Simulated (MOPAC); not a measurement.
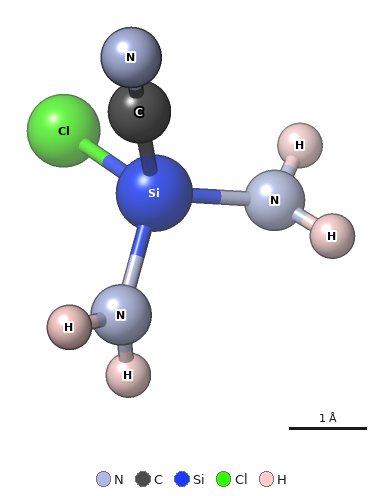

*The input geometry (ball-and-stick view, seen at a tilt).*

Bond lengths as drawn: Cl–Si 2.03 Å, C–N 1.16 Å, C–Si 1.78 Å, H–N 1.01 Å and N–Si 1.74 to 1.75 Å.

Run report: CH$_{4}$ClN$_{3}$Si (charge +1), single-point calculation

CH$_{4}$ClN$_{3}$Si, charge +1, multiplicity 2, computed with PM7, unrestricted, dispersion built in (MOPAC 23.2.5).

The geometry was optimised with PM7.

Input (calc.mop)
```
DOUBLET UHF DISP 1SCF CHARGE=1 PM7 THREADS=1 AUX(PRECISION=6)
CH4ClN3Si energy

N      1.168150 +1    -1.690029 +1     2.145460 +1
C      0.610330 +1    -1.015474 +1     1.387969 +1
Si    -0.229143 +1     0.056284 +1     0.240574 +1
N     -0.563387 +1    -0.905439 +1    -1.174930 +1
N      0.594642 +1     1.509588 +1    -0.278749 +1
Cl    -1.848488 +1     0.719430 +1     1.269364 +1
H     -0.984406 +1    -0.484600 +1    -1.992600 +1
H     -0.724105 +1    -1.900118 +1    -1.131509 +1
H      0.638439 +1     2.331499 +1     0.308076 +1
H      1.388609 +1     1.453656 +1    -0.902297 +1
```

Run on 1 thread of Intel Xeon @ 2.90GHz (Ice Lake), 64 GiB of memory available, shared host.

Command:
```bash
mopac calc.mop
```

Log
```
MOPAC v23.2.5
PM7 CALCULATION RESULTS

 *  PM7        - The PM7 Hamiltonian to be used
 *  DOUBLET    - SPIN STATE DEFINED AS A DOUBLET
 *  UHF        - UNRESTRICTED HARTREE-FOCK CALCULATION
 *
 *
 *
 *                 CHARGE ON SYSTEM = +1
 *
 *
 *
 *  1SCF       - DO 1 SCF AND THEN STOP
 *  THREADS=1  - MULTI-THREADING NOT USED
 *  AUX        - OUTPUT AUXILIARY INFORMATION
 *  DISP       - PRINT DISPERSION AND HYDROGEN BOND ENERGIES
DOUBLET UHF DISP 1SCF CHARGE=1 PM7 THREADS=1 AUX(PRECISION=6)
 CH4ClN3Si energy

   ATOM   CHEMICAL          X               Y               Z
  NUMBER   SYMBOL      (ANGSTROMS)     (ANGSTROMS)     (ANGSTROMS)

     1       N          1.16815000  *  -1.69002900  *   2.14546000  *
     2       C          0.61033000  *  -1.01547400  *   1.38796900  *
     3      Si         -0.22914300  *   0.05628400  *   0.24057400  *
     4       N         -0.56338700  *  -0.90543900  *  -1.17493000  *
     5       N          0.59464200  *   1.50958800  *  -0.27874900  *
     6      Cl         -1.84848800  *   0.71943000  *   1.26936400  *
     7       H         -0.98440600  *  -0.48460000  *  -1.99260000  *
     8       H         -0.72410500  *  -1.90011800  *  -1.13150900  *
     9       H          0.63843900  *   2.33149900  *   0.30807600  *
    10       H          1.38860900  *   1.45365600  *  -0.90229700  *

          CARTESIAN COORDINATES

    NO.       ATOM           X           Y           Z

     1         N          1.1682     -1.6900      2.1455
     2         C          0.6103     -1.0155      1.3880
     3        Si         -0.2291      0.0563      0.2406
     4         N         -0.5634     -0.9054     -1.1749
     5         N          0.5946      1.5096     -0.2787
     6        Cl         -1.8485      0.7194      1.2694
     7         H         -0.9844     -0.4846     -1.9926
     8         H         -0.7241     -1.9001     -1.1315
     9         H          0.6384      2.3315      0.3081
    10         H          1.3886      1.4537     -0.9023

           Empirical Formula: C H4 N3 Si Cl  =    10 atoms

      MOLECULAR POINT GROUP   :   C1

 DOUBLET STATE CALCULATION

          UHF CALCULATION, NO. OF ALPHA ELECTRONS =   17
                           NO. OF BETA  ELECTRONS =   16

 -------------------------------------------------------------------------------
 DOUBLET UHF DISP 1SCF CHARGE=1 PM7 THREADS=1 AUX(PRECISION=6)
 CH4ClN3Si energy

     1SCF WAS SPECIFIED, SO BFGS WAS NOT USED
     SCF FIELD WAS ACHIEVED

                              PM7 CALCULATION

          FINAL HEAT OF FORMATION =        170.88423 KCAL/MOL =     714.97961 KJ/MOL

          TOTAL ENERGY            =     -25294.95497 KCAL/MOL = ELECTRONIC ENERGY + CORE-CORE REPULSION
          ENERGY OF ATOMS         =      25466.82684 KCAL/MOL
                              SUM =        171.87187 KCAL/MOL
          DISPERSION ENERGY       =         -0.98765 KCAL/MOL
                              SUM =        170.88423 KCAL/MOL = FINAL HEAT OF FORMATION

          TOTAL ENERGY            =      -1096.89306 EV
          ELECTRONIC ENERGY       =      -3584.12267 EV
          CORE-CORE REPULSION     =       2487.22961 EV
          COSMO AREA              =        140.52 SQUARE ANGSTROMS
          COSMO VOLUME            =        130.51 CUBIC ANGSTROMS

          IONIZATION POTENTIAL    =         15.008839 EV
          ALPHA SOMO LUMO (EV)    =        -15.388 -6.271
          BETA  SOMO LUMO (EV)    =        -15.009 -9.160
          NO. OF ALPHA ELECTRONS  =         17
          NO. OF BETA  ELECTRONS  =         16
          MOLECULAR WEIGHT        =        121.6012         POINT GROUP:  C1

          MOLECULAR DIMENSIONS (Angstroms)

            Atom       Atom       Distance
            H     7    N     1     4.81769
            H     9    H     8     4.60618
           Cl     6    H    10     3.77559

          SCF CALCULATIONS        =          1

          WALL-CLOCK TIME         =      0.031 SECONDS
          COMPUTATION TIME        =      0.029 SECONDS

   ATOM   CHEMICAL          X               Y               Z
  NUMBER   SYMBOL      (ANGSTROMS)     (ANGSTROMS)     (ANGSTROMS)

     1       N          1.16815000  *  -1.69002900  *   2.14546000  *
     2       C          0.61033000  *  -1.01547400  *   1.38796900  *
     3      Si         -0.22914300  *   0.05628400  *   0.24057400  *
     4       N         -0.56338700  *  -0.90543900  *  -1.17493000  *
     5       N          0.59464200  *   1.50958800  *  -0.27874900  *
     6      Cl         -1.84848800  *   0.71943000  *   1.26936400  *
     7       H         -0.98440600  *  -0.48460000  *  -1.99260000  *
     8       H         -0.72410500  *  -1.90011800  *  -1.13150900  *
     9       H          0.63843900  *   2.33149900  *   0.30807600  *
    10       H          1.38860900  *   1.45365600  *  -0.90229700  *

                             CARTESIAN COORDINATES

   1    N        1.168150000    -1.690029000     2.145460000
   2    C        0.610330000    -1.015474000     1.387969000
   3   Si       -0.229143000     0.056284000     0.240574000
   4    N       -0.563387000    -0.905439000    -1.174930000
   5    N        0.594642000     1.509588000    -0.278749000
   6   Cl       -1.848488000     0.719430000     1.269364000
   7    H       -0.984406000    -0.484600000    -1.992600000
   8    H       -0.724105000    -1.900118000    -1.131509000
   9    H        0.638439000     2.331499000     0.308076000
  10    H        1.388609000     1.453656000    -0.902297000

           Empirical Formula: C H4 N3 Si Cl  =    10 atoms

      MOLECULAR POINT GROUP   :   C1

          ALPHA EIGENVALUES
 -44.24070 -41.07272 -39.21586 -30.10746 -25.24417 -24.87583 -23.76192 -21.75517
 -21.23546 -20.46517 -19.30908 -18.04607 -17.88859 -17.37722 -16.44973 -16.00427
 -15.38837  -6.27150  -5.85514  -5.30150  -3.07733  -2.98692  -2.66911  -1.15837
  -0.71358   1.30331   1.57106   1.81483  16.00352  16.28619  16.38008  16.81259
  17.37011  64.18014  64.28593  64.35241  64.75913  64.76703

           BETA EIGENVALUES
 -42.14685 -40.69377 -39.18535 -30.16974 -24.72823 -24.62233 -23.19976 -21.57608
 -20.69218 -19.41419 -18.04528 -17.87237 -17.42839 -16.37858 -15.99667 -15.00884
  -9.16027  -5.98805  -5.64091  -5.02263  -2.99095  -2.96818  -2.29667  -0.79263
  -0.57063   1.33761   1.59035   1.84464  16.12716  16.28886  16.39088  16.83453
  17.41284  64.17095  64.27298  64.34795  64.74942  64.75820

              NET ATOMIC CHARGES AND DIPOLE CONTRIBUTIONS

  ATOM NO.   TYPE          CHARGE      No. of ELECS.   s-Pop       p-Pop       d-Pop
    1          N          -0.033250        5.0333     1.81996     3.21329
    2          C          -0.055687        4.0557     1.14766     2.90802
    3         Si           0.481894        3.5181     0.74146     2.46783     0.30881
    4          N          -0.594866        5.5949     1.53427     4.06059
    5          N          -0.060110        5.0601     1.53129     3.52882
    6         Cl          -0.013131        7.0131     1.98193     5.02685     0.00435
    7          H           0.311551        0.6884     0.68845
    8          H           0.338114        0.6619     0.66189
    9          H           0.315554        0.6844     0.68445
   10          H           0.309932        0.6901     0.69007
 DIPOLE           X         Y         Z       TOTAL
 POINT-CHG.     2.937     4.621    -5.433     7.714
 HYBRID         0.206     0.656    -0.951     1.173
 SUM            3.143     5.277    -6.384     8.859

          ATOMIC ORBITAL ELECTRON POPULATIONS

     Atom    s        px        py        pz      x^2-y^2     xz        z^2       yz        xy
    1  N   1.81996   1.03775   1.07547   1.10007
    2  C   1.14766   0.97406   0.96927   0.96469
    3 Si   0.74146   0.92978   0.73529   0.80276   0.04838   0.06215   0.05870   0.07588   0.06370
    4  N   1.53427   1.62980   1.21184   1.21894
    5  N   1.53129   1.16531   1.23533   1.12818
    6 Cl   1.98193   1.42625   1.85233   1.74827   0.00072   0.00139   0.00051   0.00058   0.00116
    7  H   0.68845
    8  H   0.66189
    9  H   0.68445
   10  H   0.69007

                    (SZ)    =    0.500000
                    (S**2)  =    0.765970

          ATOMIC ORBITAL SPIN POPULATIONS

    Atom   Total    s     px     py     pz   x^2-y^2  xz     z^2    yz     xy
         Atomic
    1  N  0.0179  0.000  0.013 -0.001  0.005
    2  C  0.0173  0.003 -0.001  0.008  0.006
    3 Si -0.0795 -0.009 -0.044 -0.023 -0.016  0.002 -0.000  0.001  0.004  0.006
    4  N  0.1013  0.001  0.051  0.011  0.039
    5  N  1.0512  0.047  0.401  0.174  0.429
    6 Cl -0.0196 -0.000 -0.001 -0.009 -0.010 -0.000 -0.000  0.000  0.000 -0.000
    7  H -0.0042 -0.004
    8  H -0.0043 -0.004
    9  H -0.0405 -0.040
   10  H -0.0395 -0.040

 *                    *
 * JOB ENDED NORMALLY *
 *                    *

 TOTAL JOB TIME:             0.04 SECONDS

 == MOPAC DONE ==
```

Results in brief

- outcome: converged
- total energy: −40.310076 hartree
- dispersion energy: −0.001574 hartree
- heat of formation: 170.88 kcal/mol
- basis functions: 38
- ⟨S²⟩: 0.766
- peak memory: 0.072 GiB

Remarks

MOPAC's energies along a path are heats of formation.
